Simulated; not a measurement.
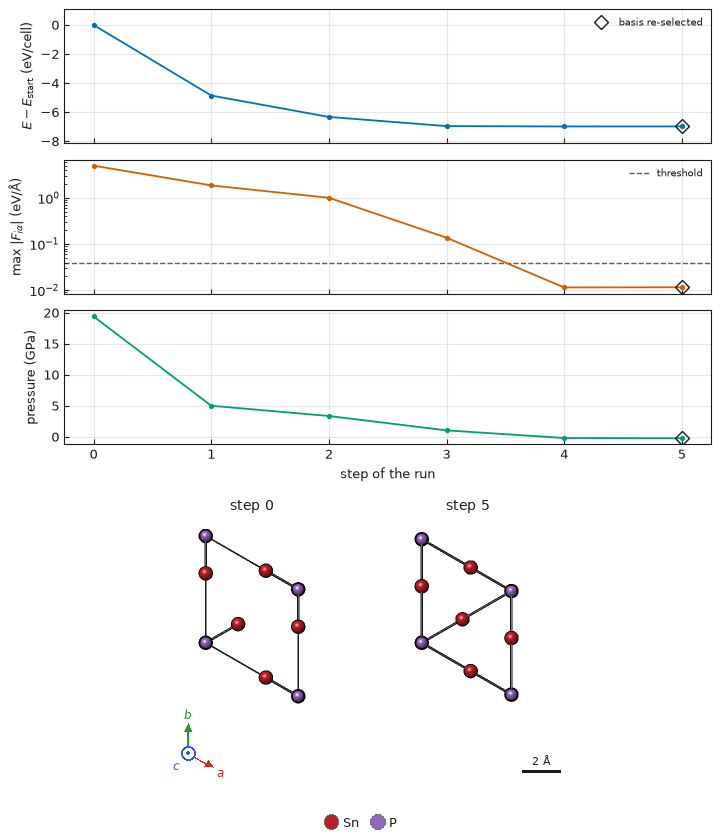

First and last geometry of a relaxation of a crystal of Sn₄P (a generated structure, set up in I-43m) (coarse preliminary run), with the history of the run. The picture is a ball-and-stick view of the cell of the calculation, seen along the c axis.

The calculation used DFT PBE, scalar-relativistic, plane waves, PAW.

Input file:
```yaml
crystal:
  lattice:
    - [-3.4648551, 3.4648551, 3.4648551]
    - [3.4648551, -3.4648551, 3.4648551]
    - [3.4648551, 3.4648551, -3.4648551]
  atoms:
    - { symbol: Sn, position: [0.34959999, 0.34959999, 0.34959999] }
    - { symbol: Sn, position: [0.65040001, 0.0, 0.0] }
    - { symbol: Sn, position: [0.0, 0.0, 0.65040001] }
    - { symbol: Sn, position: [0.0, 0.65040001, 0.0] }
    - { symbol: P, position: [0.0, 0.0, 0.0] }
basis:
  ecutwfc: 420
kpoints:
  mp_grid: { grid: [4, 4, 4] }
hamiltonian:
  xc: pbe
scf:
  occupations: { method: gaussian, width: 0.1 }
  lower_state_search: "off"
output:
  forces: true
  stress: true
  eigenvalues: true
relax:
  adjacent_minimum: "off"
  f_tol: 0.04
  max_steps: 70
  cell: { stress_tol: 0.4 }
```

Run as
```bash
dft run input.yaml --threads 1 --pin off --max-ram 2560MiB --backend cpu --events-out ev --progress --plain --runs-dir out
```

> Did the run converge, and what did it change?

It converged. The largest moves relative to the cell, 0.61 Å, are those of Sn1, Sn2, Sn3 and Sn4. Sn1 goes along [1 1 1]. P stays in place. The volume changes by −8.8 %, with a = b = c 6.001 → 5.820 Å (−3.0 %). Near-neighbour distances that change, for instance: Sn1–P5 3.903 → 3.176 Å, Sn1–P5 (another image) 2.098 → 2.644 Å. The space group stays I-43m (No. 217). After 4 accepted moves (5 points after the start) the energy has fallen by 6.979 eV per cell of the calculation. The largest force component goes from 5 to 0.012 eV/Å. The pressure goes from 19.40 to −0.22 GPa. At 1 point the geometry stayed and the basis and grid were re-selected for the new cell (energy shift of 2.0 meV per cell of the calculation at most each time).

```json
{"step": "0", "E − E(0), meV/atom": "0.00", "largest force component, eV/Å": "5.0254", "pressure, GPa": "19.40", "volume, Å³/atom": "33.277", "note": ""}
{"step": "1", "E − E(0), meV/atom": "-970.55", "largest force component, eV/Å": "1.8758", "pressure, GPa": "5.02", "volume, Å³/atom": "34.431", "note": ""}
{"step": "2", "E − E(0), meV/atom": "-1265.07", "largest force component, eV/Å": "1.0116", "pressure, GPa": "3.36", "volume, Å³/atom": "30.846", "note": ""}
{"step": "3", "E − E(0), meV/atom": "-1391.26", "largest force component, eV/Å": "0.1380", "pressure, GPa": "1.05", "volume, Å³/atom": "29.812", "note": ""}
{"step": "4", "E − E(0), meV/atom": "-1396.20", "largest force component, eV/Å": "0.0115", "pressure, GPa": "-0.19", "volume, Å³/atom": "30.352", "note": ""}
{"step": "5", "E − E(0), meV/atom": "-1395.80", "largest force component, eV/Å": "0.0116", "pressure, GPa": "-0.22", "volume, Å³/atom": "30.352", "note": "same geometry, new basis"}
```

The PBE cell relaxation behind this (5 atoms in its input) needed 15 s on one thread of Intel Xeon 6975P-C (Granite Rapids), with a peak memory of 0.45 GiB. The host was shared, and the program was a development build.
